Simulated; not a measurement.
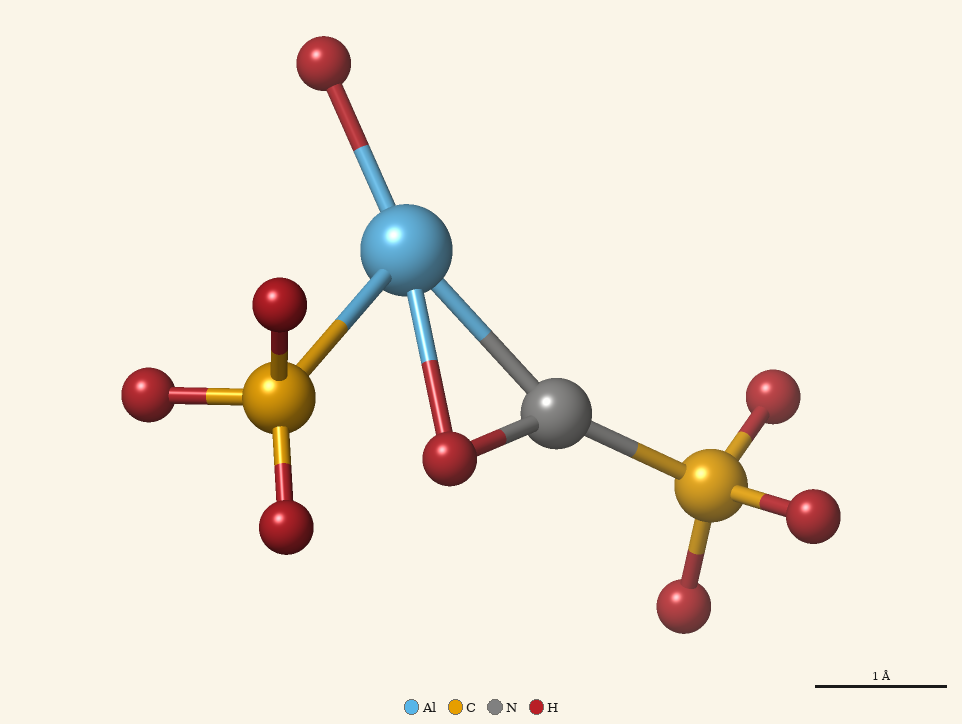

The picture shows the input geometry.

Input file:

```yaml
crystal:
  periodic: [false, false, false]
  atoms:
    - {symbol: Al, position_ang: [0.640535, 0.290861, 1.080547]}
    - {symbol: C, position_ang: [1.427674, 1.097921, -0.581645]}
    - {symbol: N, position_ang: [-0.592554, -0.441127, 0.145844]}
    - {symbol: C, position_ang: [-1.776448, -1.259261, 0.008661]}
    - {symbol: H, position_ang: [0.136995, 0.182793, -0.574718]}
    - {symbol: H, position_ang: [1.409053, 0.629722, 2.427492]}
    - {symbol: H, position_ang: [2.451558, 0.708671, -0.482706]}
    - {symbol: H, position_ang: [1.426316, 2.151479, -0.262368]}
    - {symbol: H, position_ang: [1.255475, 1.143036, -1.672142]}
    - {symbol: H, position_ang: [-2.623318, -0.703747, -0.415139]}
    - {symbol: H, position_ang: [-2.143585, -1.670843, 0.966269]}
    - {symbol: H, position_ang: [-1.611700, -2.129404, -0.639997]}
basis:
  gaussian: {orbitals: def2-TZVP}
hamiltonian: {xc: pbe0, dispersion: d4}
relax: {f_tol: 0.005, max_steps: 200}
```

Output (its end):

```
mean field -10286.22305428 eV, -378.0117249923 hartree, gradient 5.5e-6 eV, S^2 0.000000; 1 other end points of the search recorded, 0 dependent functions left out
the calculation of the forces begins
reference -10286.22309128 eV, -378.0117263520 hartree; 20, 20 occupied and 158, 158 virtual orbitals, 1146 factors
Total energy: -10286.38179712 eV, -378.0175586843 hartree
Atom 0 at     0.585861     0.331969     0.542584 Å, force     0.001183     0.001094    -0.001523 eV/Å
Atom 1 at     1.884208     1.402159    -0.444100 Å, force    -0.000773    -0.000535     0.000979 eV/Å
Atom 2 at    -0.733740    -0.469904    -0.325910 Å, force    -0.000729    -0.000938     0.001946 eV/Å
Atom 3 at    -1.788387    -1.299347     0.215122 Å, force     0.000257     0.000483    -0.000962 eV/Å
Atom 4 at    -0.810299    -0.371223    -1.327585 Å, force    -0.000179    -0.000085    -0.000705 eV/Å
Atom 5 at     0.616816     0.113785     2.115741 Å, force    -0.000134    -0.000171     0.000285 eV/Å
Atom 6 at     2.899422     1.017140    -0.303819 Å, force    -0.000092     0.000321     0.000007 eV/Å
Atom 7 at     1.893005     2.437224    -0.087515 Å, force     0.000417    -0.000110    -0.000121 eV/Å
Atom 8 at     1.683494     1.423577    -1.518397 Å, force     0.000038    -0.000017    -0.000054 eV/Å
Atom 9 at    -2.786243    -0.884549     0.026866 Å, force    -0.000036    -0.000135     0.000163 eV/Å
Atom 10 at    -1.673081    -1.382789     1.298672 Å, force     0.000068    -0.000009    -0.000141 eV/Å
Atom 11 at    -1.771055    -2.317940    -0.191560 Å, force    -0.000018     0.000102     0.000126 eV/Å
Dipole moment:    -0.075255    -0.020229    -0.216699 e Å
```

The PBE0-D4/def2-TZVP run behind this (12 atoms in its input) needed 28 s of wall time on 4 threads (processor not recorded). The program was a development build.
